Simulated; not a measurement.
# Density of states of amorphous 59SiO₂-29PbO-12Li₂O (mol %)

Amorphous 59SiO₂-29PbO-12Li₂O (mol %). The cell has 133 atoms. It was melted and quenched with a classical force field, with Sr in place of Pb, then relaxed with the functional used here. A PBE calculation by the program (a plane-wave cutoff of 420 eV and the Γ point alone). The curves show what each element contributes.

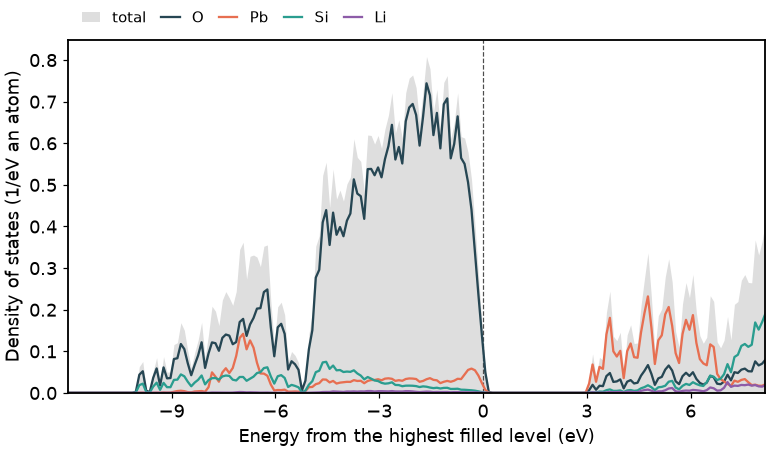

Filled and empty levels are 3.2 eV apart. Only the Γ point was run; other k-points may narrow this a little. The uppermost 1.5 eV of filled states are almost all O p. In the first eV above the gap, Pb p has the largest share (about 70 %). Above the gap the curves fall short of the total, since atomic orbitals describe the empty states only in part. Gaps from PBE are as a rule too small. Spin–orbit coupling is left out. Another cell of the same composition would give somewhat different levels, above all at the edges of the gap, where single levels can stand apart from the rest.

The run (SCF and DOS, PBE, Li12Si29Pb14O78, 133 atoms, k-mesh 1×1×1, cutoff 420 eV) took 14 s on 4 threads of AMD EPYC 9R45 (Zen 5), shared host.
